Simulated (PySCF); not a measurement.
## Al3H2SO5: geometry relaxation

The run: geometry relaxation of Al3H2SO5, multiplicity 2. Method and program: PBE0-D3(BJ)/def2-SVP geometry optimisation, gas phase (PySCF 2.14.0).

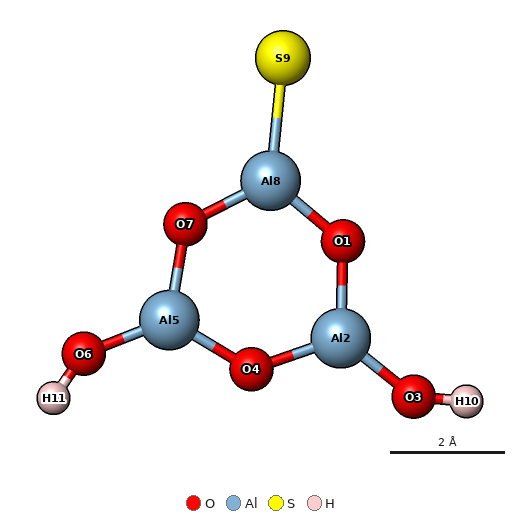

**Figure 1.** The input geometry (ball-and-stick view, seen on its broad side; atoms are numbered from 1 in the order of the input). Sticks mark near contacts. Bond lengths as drawn: Al–O 1.63 to 1.71 Å, Al–S 2.17 Å and H–O 0.93 to 0.95 Å.

**Input file**
```
{"job": {"xc": "PBE0", "basis": "def2-SVP", "d3": "d3bj", "grid": 2, "kind": "geom", "shake": 0.01}, "charge": 0, "multiplicity": 2}
O      0.336877     1.737143     0.157042
Al    -0.269515     0.959175    -1.233157
O     -0.642285     1.653279    -2.676381
O     -0.404023    -0.692161    -0.970097
Al    -0.113632    -1.594041     0.422699
O     -0.305796    -3.194926     0.630266
O      0.474880    -0.603163     1.686639
Al     0.727106     1.068996     1.627824
S      1.472381     2.209098     3.315613
H     -0.670301     2.440685    -3.178957
H     -0.573006    -4.012586     0.228809
```

The first line tells a small driver script what to run in PySCF; the rest is the geometry in Å.

Machine: 1 CPU thread, shared host.

Launch command:
```bash
OMP_NUM_THREADS=1 python <driver script> task.json out
```

**What the program printed**
```
step   0  E = -1501.74098157  max force = 0.029493
step   1  E = -1501.74875300  max force = 0.003265
step   2  E = -1501.74896175  max force = 0.002203
step   3  E = -1501.74914784  max force = 0.001917
step   4  E = -1501.74920359  max force = 0.001380
step   5  E = -1501.74923531  max force = 0.000659
step   6  E = -1501.74924065  max force = 0.000261
optimisation converged
```

**Trajectory as extended XYZ (Å, eV, eV/Å), 7 frames, from step=0 to step=6**
```
11
Properties=species:S:1:pos:R:3:forces:R:3 step=0 energy=-40864.45355
O     0.3369    1.7371    0.1570   -0.2011   1.1313  -0.9909
Al   -0.2695    0.9592   -1.2332    0.3618   0.1403   0.6354
O    -0.6423    1.6533   -2.6764   -0.2139  -0.5695  -0.2676
O    -0.4040   -0.6922   -0.9701   -0.4125  -0.6275  -0.6901
Al   -0.1136   -1.5940    0.4227    0.4244   1.4441   0.3138
O    -0.3058   -3.1949    0.6303   -0.1613  -1.5166   0.3156
O     0.4749   -0.6032    1.6866    0.0172  -0.4678   0.3688
Al    0.7271    1.0690    1.6278    0.1901  -0.4675   0.7881
S     1.4724    2.2091    3.3156    0.0338   0.0603   0.0771
H    -0.6703    2.4407   -3.1790    0.0025   0.9006  -0.4403
H    -0.5730   -4.0126    0.2288   -0.0408  -0.0278  -0.1099
11
Properties=species:S:1:pos:R:3:forces:R:3 step=1 energy=-40864.66502
O     0.3273    1.8051    0.1277    0.0210  -0.1644   0.1149
Al   -0.2473    0.9216   -1.2245   -0.0378  -0.0305  -0.0395
O    -0.6329    1.5976   -2.7166   -0.0306  -0.0510  -0.0997
O    -0.4316   -0.7592   -0.9761    0.0751   0.0562   0.1679
Al   -0.0923   -1.5922    0.4814   -0.0692  -0.0262  -0.1602
O    -0.2864   -3.2495    0.7099    0.0524   0.0175   0.1362
O     0.4741   -0.6112    1.7596    0.0175   0.1391  -0.0384
Al    0.6997    1.0755    1.6330   -0.0001   0.0964  -0.0179
S     1.4233    2.2585    3.3101   -0.0171  -0.0201  -0.0279
H    -0.5971    2.4999   -3.0290    0.0356   0.0291   0.0898
H    -0.5932   -3.9031    0.0860   -0.0468  -0.0461  -0.1251
11
Properties=species:S:1:pos:R:3:forces:R:3 step=2 energy=-40864.67070
O     0.3233    1.7955    0.1251    0.0041  -0.0738   0.0478
Al   -0.2521    0.9125   -1.2264    0.0001   0.0140   0.0000
O    -0.6303    1.5954   -2.7172   -0.0392  -0.0558  -0.1133
O    -0.4325   -0.7653   -0.9735    0.0264   0.0328   0.0636
Al   -0.0941   -1.5944    0.4819   -0.0113  -0.0046  -0.0283
O    -0.2849   -3.2530    0.7093    0.0132  -0.0570   0.0623
O     0.4732   -0.6045    1.7559   -0.0048   0.0441  -0.0392
Al    0.6978    1.0815    1.6333   -0.0005   0.0348  -0.0125
S     1.4201    2.2700    3.3047   -0.0095  -0.0066  -0.0059
H    -0.5841    2.5048   -3.0068    0.0305   0.0435   0.0697
H    -0.5928   -3.8994    0.0752   -0.0090   0.0287  -0.0442
11
Properties=species:S:1:pos:R:3:forces:R:3 step=3 energy=-40864.67577
O     0.3166    1.7810    0.1192   -0.0107   0.0585  -0.0465
Al   -0.2565    0.8994   -1.2332    0.0313   0.0263   0.0547
O    -0.6255    1.5917   -2.7241   -0.0341  -0.0371  -0.0986
O    -0.4314   -0.7745   -0.9686   -0.0255  -0.0101  -0.0555
Al   -0.0938   -1.6000    0.4853    0.0338   0.0300   0.0727
O    -0.2825   -3.2608    0.7113   -0.0084  -0.0693   0.0089
O     0.4721   -0.5970    1.7511   -0.0111  -0.0588  -0.0010
Al    0.6935    1.0880    1.6313   -0.0039  -0.0326   0.0084
S     1.4055    2.2861    3.2974    0.0001   0.0086   0.0165
H    -0.5607    2.5152   -2.9637    0.0183   0.0397   0.0340
H    -0.5938   -3.8861    0.0555    0.0101   0.0447   0.0065
11
Properties=species:S:1:pos:R:3:forces:R:3 step=4 energy=-40864.67728
O     0.3128    1.7778    0.1151   -0.0087   0.0709  -0.0483
Al   -0.2565    0.8941   -1.2374    0.0262   0.0086   0.0550
O    -0.6219    1.5897   -2.7301   -0.0197  -0.0209  -0.0621
O    -0.4298   -0.7792   -0.9666   -0.0257  -0.0159  -0.0605
Al   -0.0916   -1.6029    0.4890    0.0246   0.0310   0.0481
O    -0.2812   -3.2652    0.7125   -0.0072  -0.0430  -0.0007
O     0.4721   -0.5963    1.7519   -0.0051  -0.0562   0.0157
Al    0.6889    1.0892    1.6292   -0.0036  -0.0330   0.0106
S     1.3931    2.2921    3.2952   -0.0006   0.0074   0.0145
H    -0.5480    2.5203   -2.9415    0.0104   0.0228   0.0159
H    -0.5944   -3.8766    0.0444    0.0095   0.0283   0.0117
11
Properties=species:S:1:pos:R:3:forces:R:3 step=5 energy=-40864.67815
O     0.3087    1.7792    0.1115   -0.0027   0.0339  -0.0183
Al   -0.2546    0.8906   -1.2407    0.0102  -0.0074   0.0310
O    -0.6160    1.5876   -2.7367   -0.0002  -0.0048  -0.0110
O    -0.4272   -0.7830   -0.9667   -0.0093  -0.0107  -0.0270
Al   -0.0888   -1.6049    0.4919    0.0020   0.0165  -0.0039
O    -0.2794   -3.2687    0.7132   -0.0001  -0.0034  -0.0005
O     0.4717   -0.5979    1.7544    0.0018  -0.0167   0.0166
Al    0.6821    1.0888    1.6272   -0.0027  -0.0121   0.0059
S     1.3763    2.2948    3.2962   -0.0045   0.0012   0.0044
H    -0.5352    2.5238   -2.9232    0.0026   0.0020  -0.0009
H    -0.5940   -3.8674    0.0345    0.0031   0.0016   0.0036
11
Properties=species:S:1:pos:R:3:forces:R:3 step=6 energy=-40864.67829
O     0.3071    1.7818    0.1119   -0.0011   0.0058  -0.0020
Al   -0.2526    0.8908   -1.2406    0.0033  -0.0035   0.0122
O    -0.6118    1.5870   -2.7384    0.0050  -0.0010   0.0029
O    -0.4254   -0.7834   -0.9687   -0.0006  -0.0055  -0.0067
Al   -0.0881   -1.6048    0.4911   -0.0038   0.0051  -0.0134
O    -0.2786   -3.2688    0.7127    0.0020   0.0065   0.0004
O     0.4702   -0.5990    1.7553    0.0013   0.0023   0.0066
Al    0.6783    1.0883    1.6278   -0.0022  -0.0011   0.0033
S     1.3678    2.2936    3.2995   -0.0061  -0.0006   0.0003
H    -0.5306    2.5239   -2.9217    0.0015  -0.0031  -0.0026
H    -0.5925   -3.8663    0.0328    0.0007  -0.0049  -0.0010
```

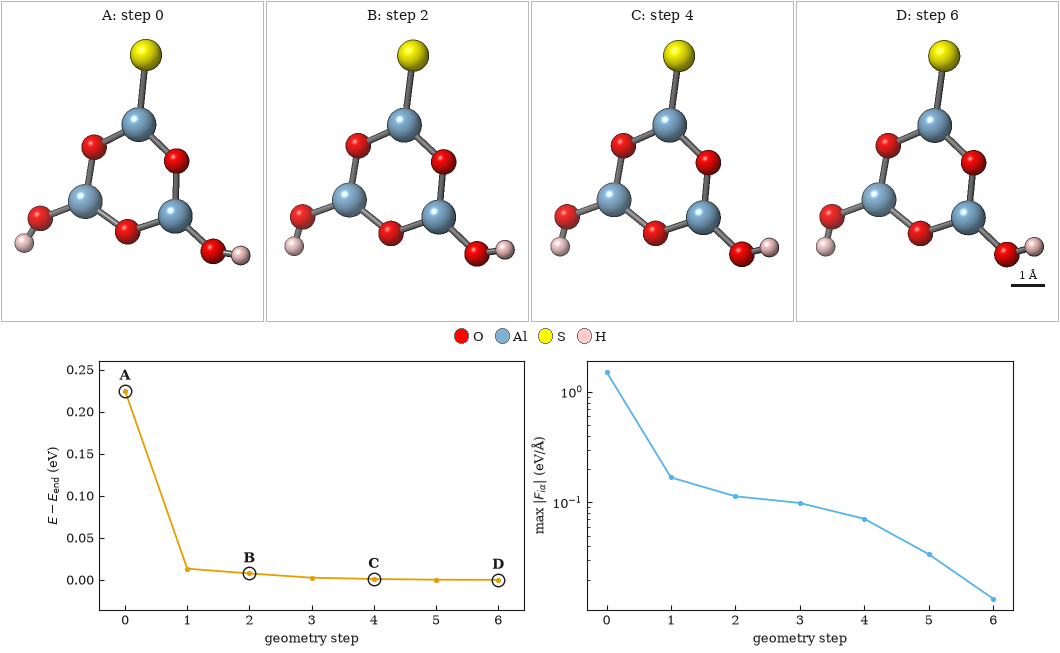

**Figure 2.** Frames of the relaxation (ball-and-stick view, seen at a tilt) above the curves, on which the letters mark them (steps are counted from 0).

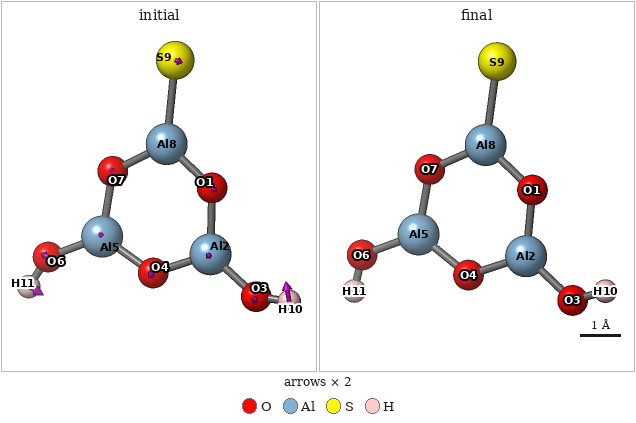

**Figure 3.** Before (left) and after (right) the relaxation, at one scale (ball-and-stick view, seen at a tilt). The pink arrows give the displacements, magnified 2 times. Over 6 geometry steps the energy falls by 0.225 eV. The largest force component goes from 1.5 to 0.013 eV/Å. The atom that moves furthest after the best rigid fit is H10 (0.27 Å). Largest moves by element: H 0.27 Å, O 0.12 Å, S 0.11 Å, Al 0.08 Å. Among the contacts that change: Al5–O6 1.626 → 1.689 Å, Al2–O3 1.644 → 1.690 Å, O1–Al8 1.662 → 1.708 Å, Al2–O4 1.678 → 1.705 Å. Among the angles that change: Al2–O3–H10 146.6° → 123.7°, Al5–O6–H11 145.8° → 123.9°, Al2–O1–Al8 128.4° → 124.1°. (Atoms are counted from 1 in the order of the input.)

**Key numbers**

```tsv
quantity	value
outcome	converged
total energy	−1501.749241 hartree
⟨S²⟩	0.753
dipole moment	1.86 D
point group	Cs
wall time	2.1 min
peak memory	0.81 GiB
```

Hardware: one thread of Intel Xeon 6975P-C. The machine was shared with other jobs.
